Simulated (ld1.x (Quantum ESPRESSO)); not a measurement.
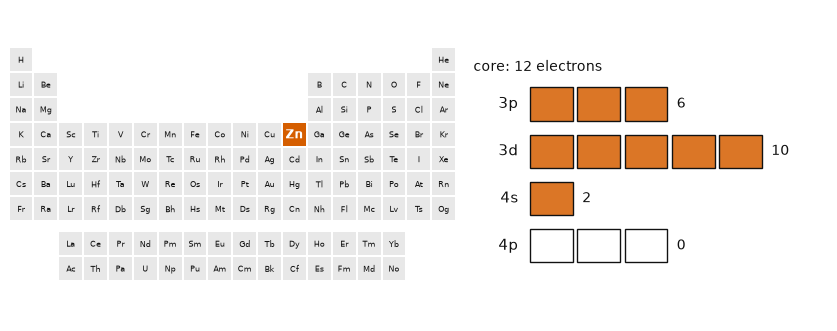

Left, the place of zinc in the periodic table; right, the valence shells of the reference configuration: a box for each of the 2l + 1 orbitals, shaded by the share of the shell that is filled, with the electron count at the right.

# Pseudopotential generation: Zn (part 1 of 2)

- system: zinc (Zn, Z = 30), core [Ne] 3s2, reference valence 3p6 3d10 4s2 4p0, valence charge 18.
- method: TM potential, LDA (PZ), scalar-relativistic, made with ld1.x (Quantum ESPRESSO) 7.5

### The input
```
 &input
   title='Zn', zed=30., rel=1, dft='PZ', iswitch=3,
   config='[Ar] 3d10 4s2 4p0',
   nld=3, rlderiv=1.95, eminld=-8.0, emaxld=5.0, deld=0.04
 /
 &inputp
   pseudotype=2, tm=.true., lloc=2,
   nlcc=.false.,
   file_pseudopw='Zn.UPF', file_wfcaegen='ae.wfc', file_wfcncgen='nc.wfc', file_beta='beta', file_chi='chi'
 /
3
4S  1  0   2.00   0.00  1.80  1.80  0.0
3P  2  1   6.00   0.00  1.15  1.15  0.0
3D  3  2  10.00   0.00  1.45  1.45  0.0
 &test
   configts(1)='3p6 3d10 4s2 4p0'
 /
```

### Input of the test run
```
 &input
   title='Zn', zed=30., rel=1, dft='PZ', iswitch=2,
   config='[Ar] 3d10 4s2 4p0'
 /
 &test
   file_pseudo='Zn.UPF', nconf=10,
   configts(1)='3p6 3d10 4s2 4p0',
   configts(2)='3p6 3d10 4s1 4p0',
   configts(3)='3p6 3d10 4s0 4p0',
   configts(4)='3p6 3d9 4s0 4p0',
   configts(5)='3p6 3d9 4s2 4p1',
   configts(6)='3p6 3d10 4s0 4p2',
   configts(7)='3p6 3d8 4s0 4p0',
   configts(8)='3p5 3d10 4s2 4p0',
   configts(9)='3p6 3d10 4s1 4p0', lsdts(9)=1,
   configts(10)='3p6 3d9 4s0 4p0', lsdts(10)=1
 /
```

Hardware: 1 CPU thread, shared host.

Run as:
```bash
ld1.x < Zn.in > Zn.out
```

### The program's output
```
     Program LD1 v.7.5
     --------------------------- All-electron run ----------------------------

     Zn
     scalar relativistic calculation

     atomic number is 30.00
     dft =PZ   lsd =0 sic =0 latt =0  beta=0.20 tr2=1.0E-14
     Exchange-correlation= PZ
                           (   1   1   0   0   0   0   0)
     mesh =1201 r(mesh) =  99.36527 a.u. xmin = -7.00 dx = 0.01250
     1 Ry =  13.60569312 eV, c = 137.03599908

     n l     nl                  e(Ry)          e(Ha)          e(eV)
     1 0     1S 1( 2.00)      -698.7683      -349.3841     -9507.2266
     2 0     2S 1( 2.00)       -84.9778       -42.4889     -1156.1821
     2 1     2P 1( 6.00)       -73.7532       -36.8766     -1003.4636
     3 0     3S 1( 2.00)        -9.4537        -4.7269      -128.6247
     3 1     3P 1( 6.00)        -6.1195        -3.0598       -83.2607
     3 2     3D 1(10.00)        -0.7660        -0.3830       -10.4220
     4 0     4S 1( 2.00)        -0.4576        -0.2288        -6.2257
     4 1     4P 1( 0.00)        -0.0907        -0.0454        -1.2341

     final scf error:  8.3E-15 reached in  33 iterations

     Etot =   -3586.632149 Ry,   -1793.316075 Ha,  -48798.616369 eV

     Ekin =    3642.289282 Ry,    1821.144641 Ha,   49555.870230 eV
     Encl =   -8648.418389 Ry,   -4324.209195 Ha, -117667.726605 eV
     Eh   =    1557.020800 Ry,     778.510400 Ha,   21184.347187 eV
     Exc  =    -137.523841 Ry,     -68.761921 Ha,   -1871.107181 eV

     normalization and overlap integrals

     s(1S/1S) =  1.000000  <r> =   0.0504  <r2> =    0.0034  r(max) =   0.0329
     s(2S/2S) =  1.000000  <r> =   0.2266  <r2> =    0.0606  r(max) =   0.1894
     s(2P/2P) =  1.000000  <r> =   0.1985  <r2> =    0.0483  r(max) =   0.1513
     s(3S/3S) =  1.000000  <r> =   0.6823  <r2> =    0.5385  r(max) =   0.5908
     s(3P/3P) =  1.000000  <r> =   0.7141  <r2> =    0.6034  r(max) =   0.5908
     s(3D/3D) =  1.000000  <r> =   0.9120  <r2> =    1.1334  r(max) =   0.5620
     s(4S/4S) =  1.000000  <r> =   2.6302  <r2> =    8.1216  r(max) =   2.0882
     s(4P/4P) =  1.000000  <r> =   4.1466  <r2> =   21.1001  r(max) =   3.0383

     ------------------------ End of All-electron run ------------------------

     --------------------- Generating NC pseudopotential ---------------------

      Generating local pot.: lloc=2, matching radius rcloc =   1.4500

      Wfc   4S  rcut= 1.820  Using Troullier-Martins method

      Wfc   3P  rcut= 1.160  Using Troullier-Martins method

     ------------------- End of pseudopotential generation -------------------

     --------------------------- All-electron run ----------------------------

     Zn
     scalar relativistic calculation

     atomic number is 30.00
     dft =PZ   lsd =0 sic =0 latt =0  beta=0.20 tr2=1.0E-14
     Exchange-correlation= PZ
                           (   1   1   0   0   0   0   0)
     mesh =1201 r(mesh) =  99.36527 a.u. xmin = -7.00 dx = 0.01250
     1 Ry =  13.60569312 eV, c = 137.03599908

     n l     nl                  e(Ry)          e(Ha)          e(eV)
     1 0     1S 1( 2.00)      -698.7683      -349.3841     -9507.2266
     2 0     2S 1( 2.00)       -84.9778       -42.4889     -1156.1821
     2 1     2P 1( 6.00)       -73.7532       -36.8766     -1003.4636
     3 0     3S 1( 2.00)        -9.4537        -4.7269      -128.6247
     3 1     3P 1( 6.00)        -6.1195        -3.0598       -83.2607
     3 2     3D 1(10.00)        -0.7660        -0.3830       -10.4220
     4 0     4S 1( 2.00)        -0.4576        -0.2288        -6.2257
     4 1     4P 1( 0.00)        -0.0907        -0.0454        -1.2341

     final scf error:  8.3E-15 reached in  33 iterations

     Etot =   -3586.632149 Ry,   -1793.316075 Ha,  -48798.616369 eV

     Ekin =    3642.289282 Ry,    1821.144641 Ha,   49555.870230 eV
     Encl =   -8648.418389 Ry,   -4324.209195 Ha, -117667.726605 eV
     Eh   =    1557.020800 Ry,     778.510400 Ha,   21184.347187 eV
     Exc  =    -137.523841 Ry,     -68.761921 Ha,   -1871.107181 eV

     normalization and overlap integrals

     s(1S/1S) =  1.000000  <r> =   0.0504  <r2> =    0.0034  r(max) =   0.0329
     s(2S/2S) =  1.000000  <r> =   0.2266  <r2> =    0.0606  r(max) =   0.1894
     s(2P/2P) =  1.000000  <r> =   0.1985  <r2> =    0.0483  r(max) =   0.1513
     s(3S/3S) =  1.000000  <r> =   0.6823  <r2> =    0.5385  r(max) =   0.5908
     s(3P/3P) =  1.000000  <r> =   0.7141  <r2> =    0.6034  r(max) =   0.5908
     s(3D/3D) =  1.000000  <r> =   0.9120  <r2> =    1.1334  r(max) =   0.5620
     s(4S/4S) =  1.000000  <r> =   2.6302  <r2> =    8.1216  r(max) =   2.0882
     s(4P/4P) =  1.000000  <r> =   4.1466  <r2> =   21.1001  r(max) =   3.0383

     ------------------------ End of All-electron run ------------------------

     Computing logarithmic derivative in   1.94950

       Warning: n=2, l=1 expected 0 nodes, found 1
       Setting wfc to zero for this iteration
       (This warning will only be printed once per wavefunction)

     Computing logarithmic derivative in   1.94950
     Computing the partial wave expansion
     R is outside the sphere for l=    0 j= 0.00
     R is outside the sphere for l=    1 j= 0.00
       no projector for channel:   2

     ---------------------- Testing the pseudopotential ----------------------

     Zn
     scalar relativistic calculation

     atomic number is 30.00   valence charge is 18.00
     dft =PZ   lsd =0 sic =0 latt =0  beta=0.20 tr2=1.0E-14
     mesh =1201 r(mesh) =  99.36527 xmin = -7.00 dx = 0.01250

     n l     nl             e AE (Ry)        e PS (Ry)    De AE-PS (Ry)
     2 1     3P   1( 6.00)       -6.11955       -6.11956        0.00001
     3 2     3D   1(10.00)       -0.76600       -0.76601        0.00000
     1 0     4S   1( 2.00)       -0.45758       -0.45758        0.00000
     3 1     4P   1( 0.00)       -0.09070       -0.07484       -0.01586  !

     eps = 4.3E-15  iter = 27

     Etot =   -3586.632149 Ry,   -1793.316075 Ha,  -48798.616369 eV
     Etotps =  -337.655644 Ry,    -168.827822 Ha,   -4594.039072 eV

     Ekin =     222.458287 Ry,     111.229144 Ha,    3026.699189 eV
     Encl =    -866.630037 Ry,    -433.315019 Ha,  -11791.102341 eV
     Ehrt =     302.939773 Ry,     151.469887 Ha,    4121.705587 eV
     Ecxc =     -33.405060 Ry,     -16.702530 Ha,    -454.498995 eV
     Epseu=      36.981393 Ry,      18.490697 Ha,     503.157488 eV

     ---------------------- End of pseudopotential test ----------------------
```

### Output of the test run (extracts)
```
     ---------------------- Testing the pseudopotential ----------------------

     Zn
     scalar relativistic calculation

     atomic number is 30.00   valence charge is 18.00
     dft =PZ   lsd =0 sic =0 latt =0  beta=0.20 tr2=1.0E-14
     mesh =1201 r(mesh) =  99.36527 xmin = -7.00 dx = 0.01250

     n l     nl             e AE (Ry)        e PS (Ry)    De AE-PS (Ry)
     2 1     3P   1( 6.00)       -6.11955       -6.11956        0.00001
     3 2     3D   1(10.00)       -0.76600       -0.76601        0.00000
     1 0     4S   1( 2.00)       -0.45758       -0.45758        0.00000
     3 1     4P   1( 0.00)       -0.09070       -0.07484       -0.01586  !

     eps = 7.0E-15  iter = 28

     Etot =   -3586.632149 Ry,   -1793.316075 Ha,  -48798.616369 eV
     Etotps =  -337.655642 Ry,    -168.827821 Ha,   -4594.039053 eV

     Ekin =     222.458288 Ry,     111.229144 Ha,    3026.699201 eV
     Encl =    -866.630037 Ry,    -433.315018 Ha,  -11791.102334 eV
     Ehrt =     302.939773 Ry,     151.469887 Ha,    4121.705588 eV
     Ecxc =     -33.405060 Ry,     -16.702530 Ha,    -454.498995 eV
     Epseu=      36.981393 Ry,      18.490697 Ha,     503.157487 eV

     ---------------------- End of pseudopotential test ----------------------

     ---------------------- Testing the pseudopotential ----------------------

     Zn
     scalar relativistic calculation

     atomic number is 30.00   valence charge is 18.00
     dft =PZ   lsd =0 sic =0 latt =0  beta=0.20 tr2=1.0E-14
     mesh =1201 r(mesh) =  99.36527 xmin = -7.00 dx = 0.01250

     n l     nl             e AE (Ry)        e PS (Ry)    De AE-PS (Ry)
     2 1     3P   1( 6.00)       -6.83712       -6.83083       -0.00629  !
     3 2     3D   1(10.00)       -1.47867       -1.47643       -0.00223
     1 0     4S   1( 1.00)       -1.05453       -1.05501        0.00049
     3 1     4P   1( 0.00)       -0.58792       -0.55346       -0.03446  !

     eps = 8.0E-15  iter = 19

     Etot =   -3585.883189 Ry,   -1792.941594 Ha,  -48788.426244 eV
     Etotps =  -336.906432 Ry,    -168.453216 Ha,   -4583.845519 eV
     dEtot_ae =       0.748960 Ry
     dEtot_ps =       0.749211 Ry,   Delta E=      -0.000251 Ry

     Ekin =     223.288579 Ry,     111.644289 Ha,    3037.995881 eV
     Encl =    -854.354181 Ry,    -427.177091 Ha,  -11624.080812 eV
     Ehrt =     290.551830 Ry,     145.275915 Ha,    3953.159030 eV
     Ecxc =     -32.981397 Ry,     -16.490698 Ha,    -448.734765 eV
     Epseu=      36.588738 Ry,      18.294369 Ha,     497.815146 eV

     ---------------------- End of pseudopotential test ----------------------

     ---------------------- Testing the pseudopotential ----------------------

     Zn
     scalar relativistic calculation

     atomic number is 30.00   valence charge is 18.00
     dft =PZ   lsd =0 sic =0 latt =0  beta=0.20 tr2=1.0E-14
     mesh =1201 r(mesh) =  99.36527 xmin = -7.00 dx = 0.01250

     n l     nl             e AE (Ry)        e PS (Ry)    De AE-PS (Ry)
     2 1     3P   1( 6.00)       -7.66275       -7.64888       -0.01387  !
     3 2     3D   1(10.00)       -2.29479       -2.29083       -0.00396
     1 0     4S   1( 0.00)       -1.70832       -1.71106        0.00274
     3 1     4P   1( 0.00)       -1.15374       -1.09887       -0.05487  !

     eps = 6.2E-15  iter = 33

     Etot =   -3584.503714 Ry,   -1792.251857 Ha,  -48769.657528 eV
     Etotps =  -335.525467 Ry,    -167.762734 Ha,   -4565.056542 eV
     dEtot_ae =       2.128436 Ry
     dEtot_ps =       2.130175 Ry,   Delta E=      -0.001740 Ry

     Ekin =     224.477140 Ry,     112.238570 Ha,    3054.167082 eV
     Encl =    -840.416525 Ry,    -420.208262 Ha,  -11434.449331 eV
     Ehrt =     277.041972 Ry,     138.520986 Ha,    3769.348056 eV
     Ecxc =     -32.541447 Ry,     -16.270723 Ha,    -442.748940 eV
     Epseu=      35.913392 Ry,      17.956696 Ha,     488.626590 eV

     ---------------------- End of pseudopotential test ----------------------

     ---------------------- Testing the pseudopotential ----------------------

     Zn
     scalar relativistic calculation

     atomic number is 30.00   valence charge is 18.00
     dft =PZ   lsd =0 sic =0 latt =0  beta=0.20 tr2=1.0E-14
     mesh =1201 r(mesh) =  99.36527 xmin = -7.00 dx = 0.01250

     n l     nl             e AE (Ry)        e PS (Ry)    De AE-PS (Ry)
     2 1     3P   1( 6.00)       -9.18612       -9.19981        0.01369  !
     3 2     3D   1( 9.00)       -3.75316       -3.75838        0.00522  !
     1 0     4S   1( 0.00)       -2.62200       -2.62645        0.00444
     3 1     4P   1( 0.00)       -1.95557       -1.86606       -0.08951  !

     eps = 4.7E-15  iter = 23

     Etot =   -3581.498312 Ry,   -1790.749156 Ha,  -48728.766951 eV
     Etotps =  -332.518792 Ry,    -166.259396 Ha,   -4524.148640 eV
     dEtot_ae =       5.133838 Ry
     dEtot_ps =       5.136851 Ry,   Delta E=      -0.003013 Ry

     Ekin =     218.833021 Ry,     109.416510 Ha,    2977.374929 eV
     Encl =    -810.161135 Ry,    -405.080568 Ha,  -11022.803784 eV
     Ehrt =     253.346438 Ry,     126.673219 Ha,    3446.953885 eV
     Ecxc =     -31.061397 Ry,     -15.530698 Ha,    -422.611831 eV
     Epseu=      36.524281 Ry,      18.262141 Ha,     496.938160 eV

     ---------------------- End of pseudopotential test ----------------------

     ---------------------- Testing the pseudopotential ----------------------

     Zn
     scalar relativistic calculation

     atomic number is 30.00   valence charge is 18.00
     dft =PZ   lsd =0 sic =0 latt =0  beta=0.20 tr2=1.0E-14
     mesh =1201 r(mesh) =  99.36527 xmin = -7.00 dx = 0.01250

     n l     nl             e AE (Ry)        e PS (Ry)    De AE-PS (Ry)
     2 1     3P   1( 6.00)       -6.76412       -6.81964        0.05552  !
     3 2     3D   1( 9.00)       -1.35532       -1.39276        0.03744  !
     1 0     4S   1( 2.00)       -0.65219       -0.66928        0.01710  !
     3 1     4P   1( 1.00)       -0.20196       -0.18640       -0.01556  !

     eps = 6.6E-15  iter = 31

     Etot =   -3585.724055 Ry,   -1792.862027 Ha,  -48786.261111 eV
     Etotps =  -336.713618 Ry,    -168.356809 Ha,   -4581.222154 eV
     dEtot_ae =       0.908095 Ry
     dEtot_ps =       0.942025 Ry,   Delta E=      -0.033930 Ry

     Ekin =     217.522688 Ry,     108.761344 Ha,    2959.546937 eV
     Encl =    -851.803560 Ry,    -425.901780 Ha,  -11589.377840 eV
     Ehrt =     292.022346 Ry,     146.011173 Ha,    3973.166420 eV
     Ecxc =     -32.498116 Ry,     -16.249058 Ha,    -442.159391 eV
     Epseu=      38.043025 Ry,      19.021512 Ha,     517.601720 eV

     ---------------------- End of pseudopotential test ----------------------

     ---------------------- Testing the pseudopotential ----------------------

     Zn
     scalar relativistic calculation

     atomic number is 30.00   valence charge is 18.00
     dft =PZ   lsd =0 sic =0 latt =0  beta=0.20 tr2=1.0E-14
     mesh =1201 r(mesh) =  99.36527 xmin = -7.00 dx = 0.01250

     n l     nl             e AE (Ry)        e PS (Ry)    De AE-PS (Ry)
     2 1     3P   1( 6.00)       -6.41868       -6.45473        0.03606  !
     3 2     3D   1(10.00)       -1.05773       -1.10055        0.04282  !
     1 0     4S   1( 0.00)       -0.64255       -0.67369        0.03113  !
     3 1     4P   1( 2.00)       -0.22041       -0.21527       -0.00514  !

     eps = 1.4E-15  iter = 20

     Etot =   -3585.841724 Ry,   -1792.920862 Ha,  -48787.862086 eV
     Etotps =  -336.813213 Ry,    -168.406606 Ha,   -4582.577209 eV
     dEtot_ae =       0.790425 Ry
     dEtot_ps =       0.842430 Ry,   Delta E=      -0.052005 Ry

     Ekin =     224.628292 Ry,     112.314146 Ha,    3056.223608 eV
     Encl =    -861.653694 Ry,    -430.826847 Ha,  -11723.395745 eV
     Ehrt =     297.149020 Ry,     148.574510 Ha,    4042.918375 eV
     Ecxc =     -33.151924 Ry,     -16.575962 Ha,    -451.054904 eV
     Epseu=      36.215094 Ry,      18.107547 Ha,     492.731457 eV

     ---------------------- End of pseudopotential test ----------------------

     ---------------------- Testing the pseudopotential ----------------------

     Zn
     scalar relativistic calculation

     atomic number is 30.00   valence charge is 18.00
     dft =PZ   lsd =0 sic =0 latt =0  beta=0.20 tr2=1.0E-14
     mesh =1201 r(mesh) =  99.36527 xmin = -7.00 dx = 0.01250

     n l     nl             e AE (Ry)        e PS (Ry)    De AE-PS (Ry)
     2 1     3P   1( 6.00)      -10.90654      -10.94642        0.03988  !
     3 2     3D   1( 8.00)       -5.41473       -5.41658        0.00184
     1 0     4S   1( 0.00)       -3.64176       -4.13190        0.49014  !
     3 1     4P   1( 0.00)       -2.87536       -2.74693       -0.12844  !

     eps = 4.9E-15  iter = 19

     Etot =   -3576.930517 Ry,   -1788.465259 Ha,  -48666.618937 eV
     Etotps =  -327.945334 Ry,    -163.972667 Ha,   -4461.923575 eV
     dEtot_ae =       9.701632 Ry
     dEtot_ps =       9.710309 Ry,   Delta E=      -0.008676 Ry

     Ekin =     210.922529 Ry,     105.461265 Ha,    2869.747207 eV
     Encl =    -775.108409 Ry,    -387.554204 Ha,  -10545.887143 eV
     Ehrt =     228.234481 Ry,     114.117241 Ha,    3105.288312 eV
     Ecxc =     -29.316454 Ry,     -14.658227 Ha,    -398.870673 eV
     Epseu=      37.322518 Ry,      18.661259 Ha,     507.798721 eV

     ---------------------- End of pseudopotential test ----------------------

     ---------------------- Testing the pseudopotential ----------------------

     Zn
     scalar relativistic calculation

     atomic number is 30.00   valence charge is 18.00
     dft =PZ   lsd =0 sic =0 latt =0  beta=0.20 tr2=1.0E-14
     mesh =1201 r(mesh) =  99.36527 xmin = -7.00 dx = 0.01250

     n l     nl             e AE (Ry)        e PS (Ry)    De AE-PS (Ry)
     2 1     3P   1( 5.00)       -7.44373       -7.50444        0.06071  !
     3 2     3D   1(10.00)       -2.01417       -2.04396        0.02979  !
     1 0     4S   1( 2.00)       -1.19808       -1.19152       -0.00656  !
     3 1     4P   1( 0.00)       -0.67975       -0.63447       -0.04527  !

     eps = 7.4E-15  iter = 22

     Etot =   -3579.876492 Ry,   -1789.938246 Ha,  -48706.700967 eV
     Etotps =  -330.868550 Ry,    -165.434275 Ha,   -4501.695957 eV
     dEtot_ae =       6.755657 Ry
     dEtot_ps =       6.787092 Ry,   Delta E=      -0.031435 Ry

     Ekin =     225.052695 Ry,     112.526347 Ha,    3061.997900 eV
     Encl =    -836.836625 Ry,    -418.418313 Ha,  -11385.742317 eV
     Ehrt =     280.663167 Ry,     140.331584 Ha,    3818.616926 eV
     Ecxc =     -32.021328 Ry,     -16.010664 Ha,    -435.672361 eV
     Epseu=      32.273541 Ry,      16.136771 Ha,     439.103896 eV

     ---------------------- End of pseudopotential test ----------------------
```

(Continued in part 2.) Outcome of the run: generated, with a ghost state; ld1.x warns of wrong node counts.

Timing: the run behind this took 3.7 s of wall time on one thread (processor not recorded).
